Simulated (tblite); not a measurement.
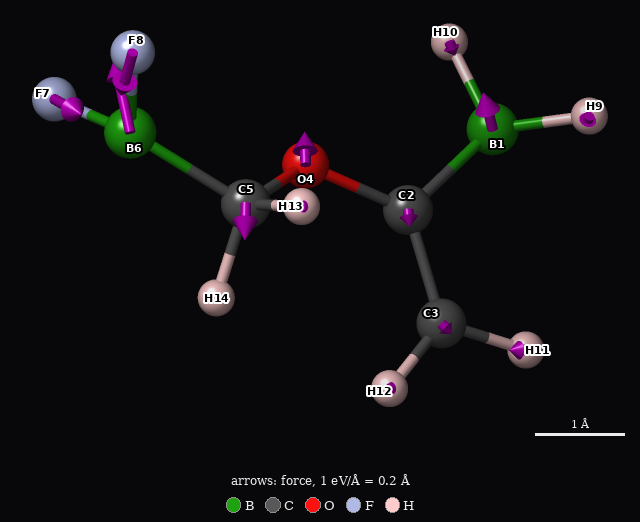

Starting geometry of C3H6B2F2O with the computed forces as purple arrows. Style: ball-and-stick. Shown at a tilt.

Level of theory: GFN2-xTB geometry optimisation, gas phase (tblite). 

Q: Is this structure relaxed? If not, where do the atoms go?

A: It isn't relaxed: the largest force vector, on B6, is 4.43 eV/Å. The final displacements follow the starting forces only in part (cosine between the two patterns 0.39). F8 moves most after the best rigid fit: 1.56 Å. By element the largest moves are F 1.56 Å, H 1.23 Å, C 0.42 Å, O 0.27 Å, B 0.15 Å. Some distances before and after: B6–F7 1.446 → 1.307 Å, B6–F8 1.453 → 1.318 Å, B1–H10 1.200 → 1.165 Å, C3–H11 1.108 → 1.074 Å. Among the angles between lasting bonds that change: C2–O4–C5 127.9° → 118.9°, C5–B6–F7 116.3° → 125.2°, B1–C2–O4 120.7° → 114.0°. Among other motions, groups turn about C2–O4 by about 30°. The energy falls by 153.2 kJ/mol in 136 geometry steps.

The GFN2-xTB geometry optimisation behind this (14 atoms in its input) needed 0.72 s of wall time on one thread of Arm Neoverse V1, with a peak memory of 0.18 GiB. The host was shared with other jobs.
